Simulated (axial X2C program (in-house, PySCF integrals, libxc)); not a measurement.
**AtZn⁺: relativistic diatomic calculation**

- system: AtZn⁺. The reference is closed-shell AtZn⁺; the roots are vertical excitation energies. The distance is the PBE0 minimum at charge 1.
- method: EOM-EE-CCSD, two-component X2C with atomic mean-field Coulomb and Gaunt terms, At dyall-acv3z, Zn dyall-acv3z (cores contracted) (axial X2C program (in-house, PySCF integrals, libxc))

**Key numbers**

```
                                                                                                           quantity                                                                 value
                                                                                                            outcome                                                             converged
                                                                                   HF energy of the reference AtZn⁺                                                  −24671.93299 hartree
                                                                                  MP2 energy of the reference AtZn⁺                                                  −24672.57440 hartree
CCSD energy of the reference AtZn⁺ (with the MP2 share of the virtual spinors left out of the coupled-cluster step)                                                  −24672.54497 hartree
                                                                              CCSD(T) energy of the reference AtZn⁺                                                  −24672.55506 hartree
                                           T1 diagnostic (spinor form; for a closed shell √2 times the usual value)                                                                 0.029
                                                                                                           hardware  1 thread of Arm Neoverse N1, 98 GiB of memory available, shared host
                                                                                                          wall time                                                                 2 min
                                                                                                        peak memory                                                               1.1 GiB
```

**Input file**
```
{"zs": [85, 30], "q": 1, "bas": ["dyall-acv3z", "dyall-acv3z"], "r0": 2.65, "eom": "ee", "thr": -1.0, "nmax": 88}
```

The line is the task of a batch: nuclear charges, charge, bases, a first guess of the distance and further settings. This report covers the levels named above. The log is that of the reference distance 2.554 Å.

Launched within a batch (the task file carries these settings):
```bash
python <driver script> task.json out
```

**Output**
```
two-component X2C + atomic mean field  HF
basis functions 288  fitting functions 1546  grid points 5804
iter        total energy     max residual
   1     -24671.880585160     8.78e-01
   2     -24671.930285154     1.28e-02
   3     -24671.931411640     1.20e-02
   4     -24671.932778792     2.07e-03
   5     -24671.932919563     5.26e-04
   6     -24671.932957837     3.45e-04
   7     -24671.932984379     1.58e-04
   8     -24671.932989491     4.52e-05
   9     -24671.932989873     2.34e-05
  10     -24671.932989916     6.99e-06
  11     -24671.932989921     2.41e-06
  12     -24671.932989921     5.31e-07
converged
one-electron -34740.38056470  Coulomb 10048.90388094  exact exchange -485.26045833  xc functional 0.00000000  nuclear repulsion 528.34842907  atomic mean-field constant -23.54427690
correlated 18  virtual 346  natural virtual 84  E(MP2) -0.641407886  MP2 remainder -0.162885296
iter   CCSD correlation   residual
   1     -0.430255571   1.56e-01
   2     -0.446624078   7.02e-02
   3     -0.449224682   2.83e-02
   4     -0.448958110   1.09e-02
   5     -0.449059884   4.83e-03
   6     -0.449111258   2.10e-03
   7     -0.449083067   1.07e-03
   8     -0.449088123   4.13e-04
   9     -0.449093903   1.48e-04
  10     -0.449090203   5.80e-05
  11     -0.449091730   2.20e-05
  12     -0.449090995   9.20e-06
  13     -0.449091003   4.07e-06
(T) -0.010097687644003664  T1 0.0289  D1 0.0676  max T2 0.112
EOM-EE-CCSD roots
2*Omega      energy/Eh   energy/eV  one-particle weight
    0       0.07973273      2.1696      0.966
    0       0.12041201      3.2766      0.910
    0       0.17141686      4.6645      0.923
    0       0.18664881      5.0790      0.904
    0       0.19222827      5.2308      0.900
    2       0.04650855      1.2656      0.919
    2       0.08175233      2.2246      0.964
    2       0.17405028      4.7361      0.905
    2       0.18426535      5.0141      0.902
    4       0.04275422      1.1634      0.921
    4       0.18280745      4.9744      0.893
    4       0.22254829      6.0558      0.939
    6       0.18443892      5.0188      0.900
```

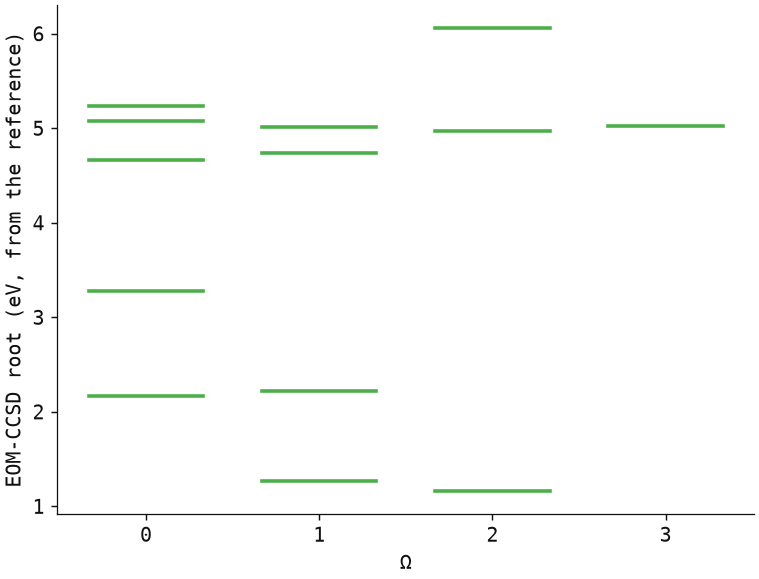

Figure 1. EOM-CCSD roots by Ω at 2.55 Å. The lowest has Ω = 2 and lies at 1.163 eV, with one-particle weight 0.92.
